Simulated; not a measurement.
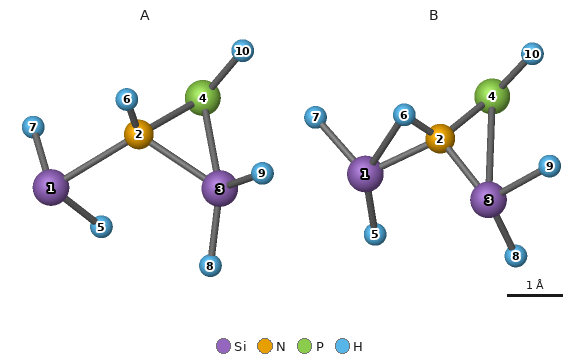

Two geometries of Si$_{2}$PNH$_{6}$, drawn at one scale. One is the start of a relaxation, the other its converged end. Style: ball-and-stick. Shown at a tilt.

The calculation used RKS r2SCAN/def2-SVP. Settings: no spin polarisation; force threshold 0.02 eV/Å; at most 50 steps.

**Which geometry has the lower energy?**

Structure A is the relaxed one. The run was meant to prepare an end point of a later path (hydrogen shift) calculation, from a guessed geometry; whether the relaxed structure still is that end point isn't judged here. Over 17 accepted moves (18 points after the start) the energy falls by 83.7 kcal/mol. The largest force component goes from 8 to 0.019 eV/Å. The line search rejected the trial step at point 17 of the run, counted from 0. The largest move after the best rigid fit is that of Si3, 0.60 Å. By element the largest moves are Si 0.60 Å, H 0.46 Å, N 0.31 Å, P 0.03 Å. Near-neighbour distances that change, for instance: Si1–H6 1.774 → 2.574 Å, Si1–Si3 2.648 → 3.212 Å, Si1–P4 2.804 → 3.313 Å, Si3–P4 2.665 → 2.215 Å. Among the angles between lasting bonds that change: Si3–N2–P4 108.6° → 74.0°, Si1–N2–H6 80.6° → 112.3°, P4–Si3–H8 95.5° → 124.0°.

The r2SCAN/def2-SVP relaxation behind this (10 atoms in its input) took 79 s on 2 threads of Arm Neoverse V1, with a peak memory of 0.16 GiB. Command: `dft run input.yaml --threads 2 --pin off --max-ram 3072MiB --backend cpu --events-out ev --progress --plain --runs-dir out`. The host was shared, and the program was a development build.
